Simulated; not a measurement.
# Run report: C$_{2}$H$_{8}$O$_{3}$Si, molecular dynamics (part 1 of 5)

The run: molecular dynamics of C$_{2}$H$_{8}$O$_{3}$Si. Method and program: RKS PBE-D4/6-31G.

It belongs to a series of runs on one base structure; here: dynamics from the start. Figures and captions count atoms from 1; the log counts them from 0 in places.

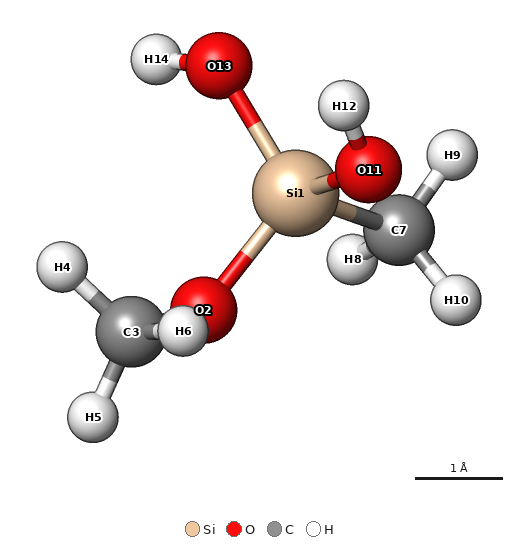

Fig. 1: The input geometry (ball-and-stick view, seen at a tilt; atoms are numbered from 1 in the order of the input). Bond lengths as drawn: C–H 1.10 to 1.11 Å, C–O 1.46 Å, C–Si 1.88 Å, H–O 0.98 Å and O–Si 1.73 to 1.74 Å.

**Input file**
```yaml
crystal:
  periodic: [false, false, false]
  atoms:
    - { symbol: Si, position_ang: [-0.042502, -0.110595, 0.001397] }
    - { symbol: O, position_ang: [0.034105, -0.499111, 1.687946] }
    - { symbol: C, position_ang: [-1.091632, -0.301816, 2.597894] }
    - { symbol: H, position_ang: [-1.911489, -1.011746, 2.381321] }
    - { symbol: H, position_ang: [-0.7151, -0.484428, 3.614816] }
    - { symbol: H, position_ang: [-1.479526, 0.730357, 2.528808] }
    - { symbol: C, position_ang: [1.745537, -0.020444, -0.569263] }
    - { symbol: H, position_ang: [2.302043, -0.912174, -0.241855] }
    - { symbol: H, position_ang: [1.797013, 0.059757, -1.665508] }
    - { symbol: H, position_ang: [2.22034, 0.868632, -0.125782] }
    - { symbol: O, position_ang: [-0.842316, 1.393855, -0.27376] }
    - { symbol: H, position_ang: [-1.762975, 1.377078, -0.614347] }
    - { symbol: O, position_ang: [-1.066554, -1.230821, -0.852319] }
    - { symbol: H, position_ang: [-0.977645, -2.198946, -0.722348] }
basis:
  gaussian: { orbitals: "6-31G" }
hamiltonian:
  xc: pbe
  dispersion: d4
md:
  timestep: 0.5
  n_steps: 150
  ensemble: nve
  temperature: 300.0
  initial_velocities: maxwell_boltzmann
  seed: 897058
```

Machine: 1 thread of Arm Neoverse V1, 24 GiB of memory available, shared host.

Run as:
```bash
dft run input.yaml --threads 1 --pin off --max-ram 2048MiB --backend cpu --events-out ev --progress --plain --runs-dir out
```

**What the program printed**
```
Engine: dft, aarch64-unknown-linux-gnu
Functional definition: PBE
  parameter kappa = 0.804
  parameter beta = 0.06672455060314922
  exchange = pbe_x(kappa = kappa, mu = beta*pi^2/3)
  correlation = pbe_c(beta = beta)
970 factors; integrals over basis functions are off by at most 1.8e-4 eV
mean field evaluation 1: about -16190.6350 eV, gradient 9.6e1 eV
mean field evaluation 2: about -16151.6850 eV, gradient 1.7e2 eV
mean field evaluation 4: about -16208.5305 eV, gradient 8.2e0 eV
mean field evaluation 8: about -16208.6723 eV, gradient 2.2e-1 eV
mean field evaluation 16: about -16208.6724 eV, gradient 7.4e-6 eV
mean field -16208.67241875 eV, -595.6577247563 hartree, gradient 8.6e-6 eV, S^2 0.000000; 0 other end points of the search recorded, 0 dependent functions left out
the calculation of the forces begins
reference -16208.67245145 eV, -595.6577259581 hartree; 29, 29 occupied and 45, 45 virtual orbitals, 970 factors
md step     0: t =     0.00 fs  T =   300.0 K  F+E_penalty+E_count = -16208.96060674 eV  E_kin = 0.465336 eV  conserved = -16208.49527074 eV  (26 SCF iters)
these checks for a lower state are left out or cut short: starts, cluster_reference, orbital_swaps, neighbouring_geometries, increment
970 factors; integrals over basis functions are off by at most 1.8e-4 eV
mean field -16208.66159507 eV, -595.6573269933 hartree, gradient 1.3e-5 eV, S^2 0.000000; 0 other end points of the search recorded, 0 dependent functions left out
the calculation of the forces begins
reference -16208.66162775 eV, -595.6573281945 hartree; 29, 29 occupied and 45, 45 virtual orbitals, 970 factors
md step     1: t =     0.50 fs  T =   293.2 K  F+E_penalty+E_count = -16208.94986344 eV  E_kin = 0.454742 eV  conserved = -16208.49512128 eV  (31 SCF iters)
[... from here on the SCF iterations and repeated set-up lines of each step are left out, up to the last step ...]
md step     2: t =     1.00 fs  T =   274.5 K  F+E_penalty+E_count = -16208.92047548 eV  E_kin = 0.425793 eV  conserved = -16208.49468270 eV  (31 SCF iters)
md step     3: t =     1.50 fs  T =   248.4 K  F+E_penalty+E_count = -16208.87935556 eV  E_kin = 0.385267 eV  conserved = -16208.49408853 eV  (31 SCF iters)
md step     4: t =     2.00 fs  T =   220.7 K  F+E_penalty+E_count = -16208.83580747 eV  E_kin = 0.342276 eV  conserved = -16208.49353191 eV  (31 SCF iters)
md step     5: t =     2.50 fs  T =   196.9 K  F+E_penalty+E_count = -16208.79854100 eV  E_kin = 0.305351 eV  conserved = -16208.49318991 eV  (24 SCF iters)
md step     6: t =     3.00 fs  T =   180.4 K  F+E_penalty+E_count = -16208.77294897 eV  E_kin = 0.279804 eV  conserved = -16208.49314487 eV  (24 SCF iters)
md step     7: t =     3.50 fs  T =   171.8 K  F+E_penalty+E_count = -16208.75982520 eV  E_kin = 0.266472 eV  conserved = -16208.49335280 eV  (24 SCF iters)
md step     8: t =     4.00 fs  T =   169.1 K  F+E_penalty+E_count = -16208.75598899 eV  E_kin = 0.262305 eV  conserved = -16208.49368414 eV  (24 SCF iters)
md step     9: t =     4.50 fs  T =   169.1 K  F+E_penalty+E_count = -16208.75623955 eV  E_kin = 0.262240 eV  conserved = -16208.49399974 eV  (30 SCF iters)
md step    10: t =     5.00 fs  T =   168.5 K  F+E_penalty+E_count = -16208.75552201 eV  E_kin = 0.261316 eV  conserved = -16208.49420633 eV  (30 SCF iters)
md step    11: t =     5.50 fs  T =   165.2 K  F+E_penalty+E_count = -16208.75044774 eV  E_kin = 0.256180 eV  conserved = -16208.49426748 eV  (31 SCF iters)
md step    12: t =     6.00 fs  T =   158.4 K  F+E_penalty+E_count = -16208.73995747 eV  E_kin = 0.245774 eV  conserved = -16208.49418388 eV  (30 SCF iters)
md step    13: t =     6.50 fs  T =   149.2 K  F+E_penalty+E_count = -16208.72536675 eV  E_kin = 0.231393 eV  conserved = -16208.49397424 eV  (30 SCF iters)
md step    14: t =     7.00 fs  T =   139.5 K  F+E_penalty+E_count = -16208.71005933 eV  E_kin = 0.216385 eV  conserved = -16208.49367428 eV  (30 SCF iters)
md step    15: t =     7.50 fs  T =   132.5 K  F+E_penalty+E_count = -16208.69886089 eV  E_kin = 0.205512 eV  conserved = -16208.49334894 eV  (31 SCF iters)
md step    16: t =     8.00 fs  T =   131.4 K  F+E_penalty+E_count = -16208.69694269 eV  E_kin = 0.203844 eV  conserved = -16208.49309896 eV  (24 SCF iters)
md step    17: t =     8.50 fs  T =   138.7 K  F+E_penalty+E_count = -16208.70821136 eV  E_kin = 0.215173 eV  conserved = -16208.49303823 eV  (24 SCF iters)
md step    18: t =     9.00 fs  T =   154.9 K  F+E_penalty+E_count = -16208.73356240 eV  E_kin = 0.240323 eV  conserved = -16208.49323987 eV  (26 SCF iters)
md step    19: t =     9.50 fs  T =   178.0 K  F+E_penalty+E_count = -16208.76980119 eV  E_kin = 0.276117 eV  conserved = -16208.49368389 eV  (24 SCF iters)
md step    20: t =    10.00 fs  T =   203.6 K  F+E_penalty+E_count = -16208.80999533 eV  E_kin = 0.315747 eV  conserved = -16208.49424785 eV  (31 SCF iters)
md step    21: t =    10.50 fs  T =   226.0 K  F+E_penalty+E_count = -16208.84537745 eV  E_kin = 0.350624 eV  conserved = -16208.49475337 eV  (31 SCF iters)
md step    22: t =    11.00 fs  T =   240.5 K  F+E_penalty+E_count = -16208.86809797 eV  E_kin = 0.373059 eV  conserved = -16208.49503908 eV  (30 SCF iters)
md step    23: t =    11.50 fs  T =   244.2 K  F+E_penalty+E_count = -16208.87372751 eV  E_kin = 0.378709 eV  conserved = -16208.49501841 eV  (31 SCF iters)
md step    24: t =    12.00 fs  T =   237.2 K  F+E_penalty+E_count = -16208.86259274 eV  E_kin = 0.367883 eV  conserved = -16208.49471000 eV  (31 SCF iters)
md step    25: t =    12.50 fs  T =   222.6 K  F+E_penalty+E_count = -16208.83948432 eV  E_kin = 0.345253 eV  conserved = -16208.49423177 eV  (31 SCF iters)
md step    26: t =    13.00 fs  T =   205.1 K  F+E_penalty+E_count = -16208.81182186 eV  E_kin = 0.318061 eV  conserved = -16208.49376066 eV  (31 SCF iters)
md step    27: t =    13.50 fs  T =   189.2 K  F+E_penalty+E_count = -16208.78693210 eV  E_kin = 0.293475 eV  conserved = -16208.49345699 eV  (24 SCF iters)
md step    28: t =    14.00 fs  T =   178.1 K  F+E_penalty+E_count = -16208.76958263 eV  E_kin = 0.276190 eV  conserved = -16208.49339217 eV  (24 SCF iters)
md step    29: t =    14.50 fs  T =   172.3 K  F+E_penalty+E_count = -16208.76085542 eV  E_kin = 0.267328 eV  conserved = -16208.49352698 eV  (24 SCF iters)
md step    30: t =    15.00 fs  T =   170.8 K  F+E_penalty+E_count = -16208.75868586 eV  E_kin = 0.264930 eV  conserved = -16208.49375620 eV  (23 SCF iters)
md step    31: t =    15.50 fs  T =   171.1 K  F+E_penalty+E_count = -16208.75943506 eV  E_kin = 0.265458 eV  conserved = -16208.49397742 eV  (31 SCF iters)
md step    32: t =    16.00 fs  T =   171.1 K  F+E_penalty+E_count = -16208.75948803 eV  E_kin = 0.265356 eV  conserved = -16208.49413187 eV  (31 SCF iters)
md step    33: t =    16.50 fs  T =   168.9 K  F+E_penalty+E_count = -16208.75624534 eV  E_kin = 0.262044 eV  conserved = -16208.49420121 eV  (31 SCF iters)
md step    34: t =    17.00 fs  T =   164.0 K  F+E_penalty+E_count = -16208.74850243 eV  E_kin = 0.254319 eV  conserved = -16208.49418309 eV  (31 SCF iters)
md step    35: t =    17.50 fs  T =   156.3 K  F+E_penalty+E_count = -16208.73654810 eV  E_kin = 0.242476 eV  conserved = -16208.49407234 eV  (31 SCF iters)
md step    36: t =    18.00 fs  T =   147.2 K  F+E_penalty+E_count = -16208.72223736 eV  E_kin = 0.228372 eV  conserved = -16208.49386560 eV  (28 SCF iters)
md step    37: t =    18.50 fs  T =   138.9 K  F+E_penalty+E_count = -16208.70897548 eV  E_kin = 0.215391 eV  conserved = -16208.49358493 eV  (31 SCF iters)
md step    38: t =    19.00 fs  T =   134.1 K  F+E_penalty+E_count = -16208.70127950 eV  E_kin = 0.207978 eV  conserved = -16208.49330168 eV  (24 SCF iters)
md step    39: t =    19.50 fs  T =   135.7 K  F+E_penalty+E_count = -16208.70360231 eV  E_kin = 0.210470 eV  conserved = -16208.49313258 eV  (24 SCF iters)
md step    40: t =    20.00 fs  T =   145.3 K  F+E_penalty+E_count = -16208.71852367 eV  E_kin = 0.225332 eV  conserved = -16208.49319175 eV  (24 SCF iters)
md step    41: t =    20.50 fs  T =   162.2 K  F+E_penalty+E_count = -16208.74504358 eV  E_kin = 0.251525 eV  conserved = -16208.49351854 eV  (24 SCF iters)
md step    42: t =    21.00 fs  T =   183.1 K  F+E_penalty+E_count = -16208.77804099 eV  E_kin = 0.284009 eV  conserved = -16208.49403224 eV  (23 SCF iters)
md step    43: t =    21.50 fs  T =   203.1 K  F+E_penalty+E_count = -16208.80954584 eV  E_kin = 0.314991 eV  conserved = -16208.49455435 eV  (31 SCF iters)
md step    44: t =    22.00 fs  T =   217.0 K  F+E_penalty+E_count = -16208.83147174 eV  E_kin = 0.336582 eV  conserved = -16208.49489021 eV  (31 SCF iters)
md step    45: t =    22.50 fs  T =   221.6 K  F+E_penalty+E_count = -16208.83858513 eV  E_kin = 0.343665 eV  conserved = -16208.49492043 eV  (31 SCF iters)
md step    46: t =    23.00 fs  T =   216.4 K  F+E_penalty+E_count = -16208.83033533 eV  E_kin = 0.335682 eV  conserved = -16208.49465304 eV  (31 SCF iters)
md step    47: t =    23.50 fs  T =   204.1 K  F+E_penalty+E_count = -16208.81074762 eV  E_kin = 0.316532 eV  conserved = -16208.49421525 eV  (30 SCF iters)
md step    48: t =    24.00 fs  T =   188.7 K  F+E_penalty+E_count = -16208.78650637 eV  E_kin = 0.292718 eV  conserved = -16208.49378802 eV  (30 SCF iters)
md step    49: t =    24.50 fs  T =   174.5 K  F+E_penalty+E_count = -16208.76420600 eV  E_kin = 0.270689 eV  conserved = -16208.49351736 eV  (24 SCF iters)
md step    50: t =    25.00 fs  T =   164.2 K  F+E_penalty+E_count = -16208.74809989 eV  E_kin = 0.254647 eV  conserved = -16208.49345311 eV  (24 SCF iters)
md step    51: t =    25.50 fs  T =   158.4 K  F+E_penalty+E_count = -16208.73927710 eV  E_kin = 0.245727 eV  conserved = -16208.49354979 eV  (24 SCF iters)
md step    52: t =    26.00 fs  T =   156.4 K  F+E_penalty+E_count = -16208.73628463 eV  E_kin = 0.242567 eV  conserved = -16208.49371793 eV  (24 SCF iters)
md step    53: t =    26.50 fs  T =   156.4 K  F+E_penalty+E_count = -16208.73646130 eV  E_kin = 0.242581 eV  conserved = -16208.49387986 eV  (30 SCF iters)
md step    54: t =    27.00 fs  T =   156.8 K  F+E_penalty+E_count = -16208.73715359 eV  E_kin = 0.243158 eV  conserved = -16208.49399520 eV  (30 SCF iters)
md step    55: t =    27.50 fs  T =   156.2 K  F+E_penalty+E_count = -16208.73640827 eV  E_kin = 0.242355 eV  conserved = -16208.49405357 eV  (30 SCF iters)
md step    56: t =    28.00 fs  T =   154.2 K  F+E_penalty+E_count = -16208.73320852 eV  E_kin = 0.239154 eV  conserved = -16208.49405440 eV  (31 SCF iters)
md step    57: t =    28.50 fs  T =   150.6 K  F+E_penalty+E_count = -16208.72752276 eV  E_kin = 0.233529 eV  conserved = -16208.49399413 eV  (27 SCF iters)
md step    58: t =    29.00 fs  T =   146.0 K  F+E_penalty+E_count = -16208.72035688 eV  E_kin = 0.226489 eV  conserved = -16208.49386814 eV  (30 SCF iters)
md step    59: t =    29.50 fs  T =   141.9 K  F+E_penalty+E_count = -16208.71378648 eV  E_kin = 0.220102 eV  conserved = -16208.49368477 eV  (30 SCF iters)
md step    60: t =    30.00 fs  T =   140.1 K  F+E_penalty+E_count = -16208.71075120 eV  E_kin = 0.217265 eV  conserved = -16208.49348660 eV  (23 SCF iters)
md step    61: t =    30.50 fs  T =   142.5 K  F+E_penalty+E_count = -16208.71433555 eV  E_kin = 0.220980 eV  conserved = -16208.49335589 eV  (23 SCF iters)
md step    62: t =    31.00 fs  T =   150.3 K  F+E_penalty+E_count = -16208.72649757 eV  E_kin = 0.233112 eV  conserved = -16208.49338572 eV  (23 SCF iters)
md step    63: t =    31.50 fs  T =   163.2 K  F+E_penalty+E_count = -16208.74669236 eV  E_kin = 0.253070 eV  conserved = -16208.49362246 eV  (24 SCF iters)
md step    64: t =    32.00 fs  T =   178.7 K  F+E_penalty+E_count = -16208.77123472 eV  E_kin = 0.277218 eV  conserved = -16208.49401687 eV  (30 SCF iters)
md step    65: t =    32.50 fs  T =   193.2 K  F+E_penalty+E_count = -16208.79409147 eV  E_kin = 0.299663 eV  conserved = -16208.49442896 eV  (29 SCF iters)
md step    66: t =    33.00 fs  T =   202.6 K  F+E_penalty+E_count = -16208.80900907 eV  E_kin = 0.314316 eV  conserved = -16208.49469307 eV  (30 SCF iters)
md step    67: t =    33.50 fs  T =   204.6 K  F+E_penalty+E_count = -16208.81200476 eV  E_kin = 0.317301 eV  conserved = -16208.49470392 eV  (30 SCF iters)
md step    68: t =    34.00 fs  T =   198.9 K  F+E_penalty+E_count = -16208.80294220 eV  E_kin = 0.308470 eV  conserved = -16208.49447212 eV  (31 SCF iters)
md step    69: t =    34.50 fs  T =   187.8 K  F+E_penalty+E_count = -16208.78537005 eV  E_kin = 0.291254 eV  conserved = -16208.49411575 eV  (31 SCF iters)
md step    70: t =    35.00 fs  T =   174.7 K  F+E_penalty+E_count = -16208.76473852 eV  E_kin = 0.270943 eV  conserved = -16208.49379511 eV  (31 SCF iters)
md step    71: t =    35.50 fs  T =   162.7 K  F+E_penalty+E_count = -16208.74598400 eV  E_kin = 0.252359 eV  conserved = -16208.49362501 eV  (24 SCF iters)
md step    72: t =    36.00 fs  T =   153.5 K  F+E_penalty+E_count = -16208.73178494 eV  E_kin = 0.238165 eV  conserved = -16208.49361983 eV  (24 SCF iters)
md step    73: t =    36.50 fs  T =   147.4 K  F+E_penalty+E_count = -16208.72228356 eV  E_kin = 0.228571 eV  conserved = -16208.49371265 eV  (24 SCF iters)
md step    74: t =    37.00 fs  T =   143.3 K  F+E_penalty+E_count = -16208.71605426 eV  E_kin = 0.222239 eV  conserved = -16208.49381499 eV  (24 SCF iters)
md step    75: t =    37.50 fs  T =   140.3 K  F+E_penalty+E_count = -16208.71142960 eV  E_kin = 0.217555 eV  conserved = -16208.49387437 eV  (30 SCF iters)
md step    76: t =    38.00 fs  T =   137.6 K  F+E_penalty+E_count = -16208.70734038 eV  E_kin = 0.213453 eV  conserved = -16208.49388765 eV  (31 SCF iters)
md step    77: t =    38.50 fs  T =   135.1 K  F+E_penalty+E_count = -16208.70342401 eV  E_kin = 0.209543 eV  conserved = -16208.49388134 eV  (28 SCF iters)
md step    78: t =    39.00 fs  T =   132.7 K  F+E_penalty+E_count = -16208.69969091 eV  E_kin = 0.205814 eV  conserved = -16208.49387676 eV  (31 SCF iters)
md step    79: t =    39.50 fs  T =   130.5 K  F+E_penalty+E_count = -16208.69623948 eV  E_kin = 0.202371 eV  conserved = -16208.49386830 eV  (31 SCF iters)
md step    80: t =    40.00 fs  T =   128.6 K  F+E_penalty+E_count = -16208.69333435 eV  E_kin = 0.199507 eV  conserved = -16208.49382757 eV  (31 SCF iters)
md step    81: t =    40.50 fs  T =   127.7 K  F+E_penalty+E_count = -16208.69180397 eV  E_kin = 0.198077 eV  conserved = -16208.49372665 eV  (30 SCF iters)
md step    82: t =    41.00 fs  T =   128.8 K  F+E_penalty+E_count = -16208.69339517 eV  E_kin = 0.199823 eV  conserved = -16208.49357244 eV  (30 SCF iters)
md step    83: t =    41.50 fs  T =   133.6 K  F+E_penalty+E_count = -16208.70059688 eV  E_kin = 0.207170 eV  conserved = -16208.49342663 eV  (24 SCF iters)
md step    84: t =    42.00 fs  T =   143.3 K  F+E_penalty+E_count = -16208.71567156 eV  E_kin = 0.222286 eV  conserved = -16208.49338549 eV  (24 SCF iters)
md step    85: t =    42.50 fs  T =   158.4 K  F+E_penalty+E_count = -16208.73919326 eV  E_kin = 0.245665 eV  conserved = -16208.49352817 eV  (23 SCF iters)
md step    86: t =    43.00 fs  T =   177.3 K  F+E_penalty+E_count = -16208.76891223 eV  E_kin = 0.275062 eV  conserved = -16208.49385007 eV  (23 SCF iters)
md step    87: t =    43.50 fs  T =   197.0 K  F+E_penalty+E_count = -16208.79985713 eV  E_kin = 0.305609 eV  conserved = -16208.49424853 eV  (31 SCF iters)
md step    88: t =    44.00 fs  T =   213.6 K  F+E_penalty+E_count = -16208.82589864 eV  E_kin = 0.331329 eV  conserved = -16208.49457010 eV  (31 SCF iters)
md step    89: t =    44.50 fs  T =   223.9 K  F+E_penalty+E_count = -16208.84205381 eV  E_kin = 0.347357 eV  conserved = -16208.49469640 eV  (31 SCF iters)
md step    90: t =    45.00 fs  T =   226.7 K  F+E_penalty+E_count = -16208.84627529 eV  E_kin = 0.351669 eV  conserved = -16208.49460655 eV  (31 SCF iters)
md step    91: t =    45.50 fs  T =   222.7 K  F+E_penalty+E_count = -16208.83979660 eV  E_kin = 0.345419 eV  conserved = -16208.49437759 eV  (29 SCF iters)
md step    92: t =    46.00 fs  T =   214.0 K  F+E_penalty+E_count = -16208.82601456 eV  E_kin = 0.331887 eV  conserved = -16208.49412727 eV  (31 SCF iters)
md step    93: t =    46.50 fs  T =   202.9 K  F+E_penalty+E_count = -16208.80873442 eV  E_kin = 0.314790 eV  conserved = -16208.49394421 eV  (31 SCF iters)
md step    94: t =    47.00 fs  T =   191.4 K  F+E_penalty+E_count = -16208.79080865 eV  E_kin = 0.296956 eV  conserved = -16208.49385260 eV  (24 SCF iters)
md step    95: t =    47.50 fs  T =   180.4 K  F+E_penalty+E_count = -16208.77370983 eV  E_kin = 0.279884 eV  conserved = -16208.49382627 eV  (24 SCF iters)
md step    96: t =    48.00 fs  T =   170.2 K  F+E_penalty+E_count = -16208.75786695 eV  E_kin = 0.264040 eV  conserved = -16208.49382687 eV  (24 SCF iters)
md step    97: t =    48.50 fs  T =   160.8 K  F+E_penalty+E_count = -16208.74322766 eV  E_kin = 0.249396 eV  conserved = -16208.49383132 eV  (23 SCF iters)
md step    98: t =    49.00 fs  T =   152.0 K  F+E_penalty+E_count = -16208.72963061 eV  E_kin = 0.235795 eV  conserved = -16208.49383593 eV  (26 SCF iters)
md step    99: t =    49.50 fs  T =   143.8 K  F+E_penalty+E_count = -16208.71690256 eV  E_kin = 0.223055 eV  conserved = -16208.49384711 eV  (29 SCF iters)
md step   100: t =    50.00 fs  T =   136.0 K  F+E_penalty+E_count = -16208.70482158 eV  E_kin = 0.210958 eV  conserved = -16208.49386396 eV  (30 SCF iters)
```

Run time: the PBE-D4/6-31G dynamics run behind this (14 atoms in its input) took 12 min of wall time on one thread of Arm Neoverse V1. The machine was shared, and the program was a development build.
